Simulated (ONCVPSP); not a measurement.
Input of ONCVPSP 4.0.1:

```
# ATOM AND REFERENCE CONFIGURATION
# atsym  z   nc   nv     iexc    psfile
  Pm 61.00    9    3  -109134      upf
#
#   n    l    f
    1    0    2.00
    2    0    2.00
    2    1    6.00
    3    0    2.00
    3    1    6.00
    3    2   10.00
    4    0    2.00
    4    1    6.00
    4    2   10.00
    4    3    4.00
    5    0    2.00
    5    1    6.00
#
# PSEUDOPOTENTIAL AND OPTIMIZATION
# lmax
    3
#
#   l,   rc,      ep,       ncon, nbas, qcut
    0    1.55    0.00    3    6    3.40
    1    1.85    0.00    3    7    4.60
    2    1.90    0.03    4    7    4.50
    3    1.50    0.00    4    8   12.30
#
# LOCAL POTENTIAL
# lloc, lpopt,  rc(5),   dvloc0
    4    5    1.10    6.00
#
# VANDERBILT-KLEINMAN-BYLANDER PROJECTORs
# l, nproj, debl
    0    1    0.80
    1    2    3.80
    2    2    2.10
    3    2    3.80
#
# MODEL CORE CHARGE
# icmod, fcfact, rcfact
    3    5.00    1.80
#
# LOG DERIVATIVE ANALYSIS
# epsh1, epsh2, depsh
   -4.00    5.00    0.02
#
# OUTPUT GRID
# rlmax, drl
    6.00    0.01
#
# TEST CONFIGURATIONS
# ncnf
    4
# nvcnf
#   n    l    f
    4
    4    3    5.00
    5    0    2.00
    5    1    6.00
    6    0    2.00
#
    4
    4    3    5.00
    5    0    2.00
    5    1    6.00
    6    0    1.00
#
    3
    4    3    5.00
    5    0    2.00
    5    1    6.00
#
    4
    4    3    5.00
    5    0    2.00
    5    1    6.00
    6    1    1.00
#
```

Command:
```bash
oncvpsp.x < Pm.dat > Pm.out
```

Functional and relativity: PW91, scalar-relativistic.

In the d channel the program set the typed energies aside and used 0.050, 2.150 Ha.

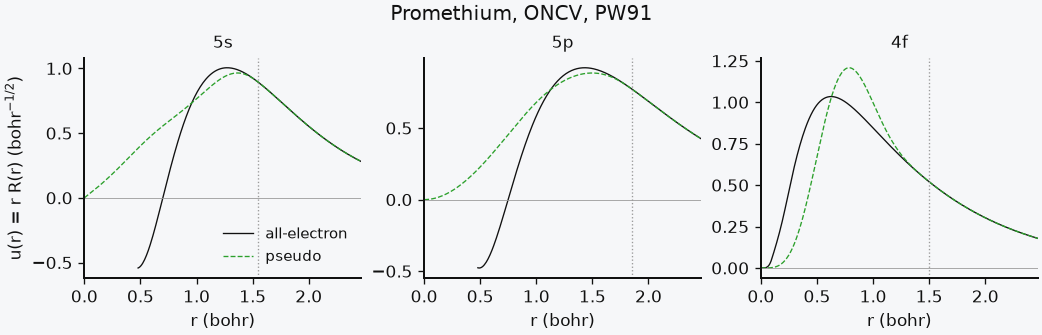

All-electron valence functions (solid) with their pseudo partners (dashed). Dotted lines mark the matching radii. The all-electron curves start outside the innermost oscillations, which aren't drawn.

Pseudo-waves: 5s has no node; 5p has no node; 4f has no node.

* Cutoffs needed: 61 Ha and 88 Ha (the cutoffs at which the residual kinetic energy of the hardest occupied pseudo-wave falls to 1 and 0.1 mHa per electron)
* Ghost test: GHOST(-) flagged for s at -105.2 eV; GHOST(+) flagged for p at 134.7 eV
* Configuration tests: 2 of 4 tests not solved
* rms error of d²Exc/dni dnj: 13.69 mHa without and 6.60 mHa with the model core

Time and hardware: the ONCVPSP run behind this took 5.8 s on one thread (processor not recorded).
